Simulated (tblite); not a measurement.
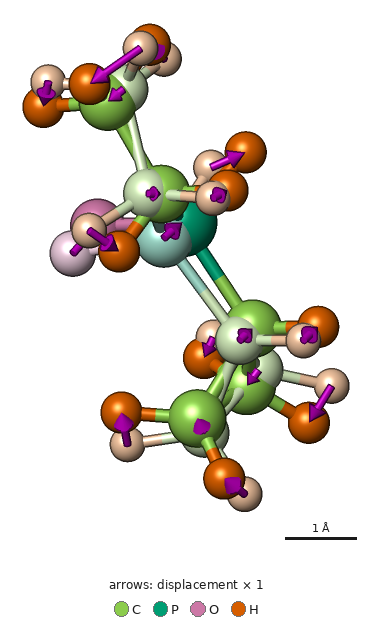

This is a relaxation of C$_{5}$H$_{11}$OP. The starting structure is drawn faded, the final one solid; purple arrows show the displacements, at their true length. The two geometries are superimposed by the best rigid fit.

Style: ball-and-stick. Shown from a free direction.

Computed with GFN2-xTB geometry optimisation, gas phase (tblite 0.8.0). 

Describe the change and its energy.

An H atom moves most after the best rigid fit: 0.91 Å. Largest moves by element: H 0.91 Å, O 0.62 Å, P 0.42 Å, C 0.35 Å. Some distances before and after: O–P 1.512 → 1.463 Å, C–P 1.792 → 1.833 Å, C–H 1.119 → 1.080 Å, C–H 1.130 → 1.094 Å. Bond angles that change, for instance: O–P–H 104.6° → 113.4°, C–P–C 113.1° → 106.6°, P–C–C 121.3° → 115.0°. Groups turn about C–P by about 25°, C–C by about 25°, C–P by about 20°. The energy falls by 0.510 eV in 142 geometry steps.
